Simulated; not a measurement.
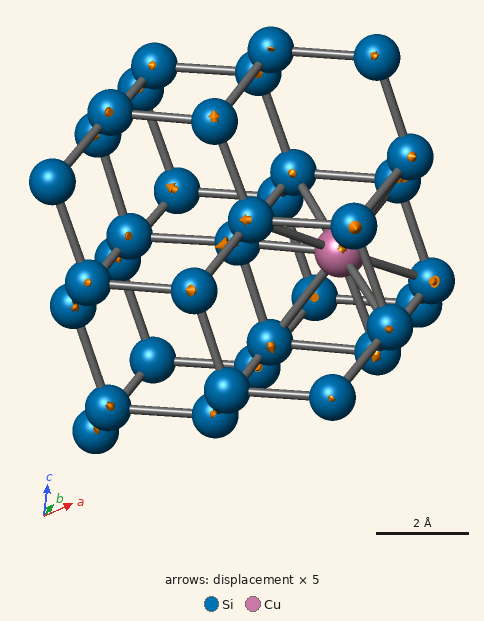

This is a relaxation of a defect cell of composition Si$_{128}$Cu (cell charge +1). The starting structure is drawn; orange arrows show the displacements, 5 times their true length.

Style: ball-and-stick. Shown: the atoms within 5.8 Å of the atom that moves most (axes of the cell of the calculation), slightly off an axis.

The atoms of the start lie slightly off their symmetric places, so part of the fall in energy undoes that.

Theory: DFT, PBEsol, PAW, plane waves. Set-up: plane-wave cutoff 420 eV; k-point mesh 1 × 1 × 1; mesh shifted by (0.25, 0.25, 0.25); no spin polarisation; atoms relaxed in a fixed cell; force threshold 0.03 eV/Å; at most 80 steps.

> What happened in the run?

A Si atom moves most: 0.11 Å along [−3 1 0]. Largest moves by element: Si 0.11 Å, Cu 0.04 Å. The cell doesn't change. Among the contacts that change: Cu–Si 2.305 → 2.424 Å, Si–Si 2.303 → 2.384 Å, Si–Si 2.420 → 2.343 Å, Cu–Si 2.680 → 2.744 Å. Among the angles between lasting bonds that change: Si–Si–Si 108.0° → 112.2°, Si–Si–Cu 72.3° → 68.9°, Si–Si–Si 107.7° → 110.8°. The energy falls by 1.212 eV per cell of the calculation in 3 geometry steps. The largest force component goes from 1 to 0.018 eV/Å.

Limits of the set-up: the cell is charged, on a uniform background, and energies carry no finite-size correction.

Timing: the PBEsol relaxation behind this (129 atoms in its input) needed 5.4 s of wall time on one NVIDIA GB200 GPU, with 8 threads of Arm Neoverse V2. Command: `dft run in.yaml --threads 8 --pin off --max-ram 118750MiB --runs-dir r --events-out ev --progress --plain --backend cuda --devices 0, --max-vram 170GiB`. The host was shared, and the program was a development build.
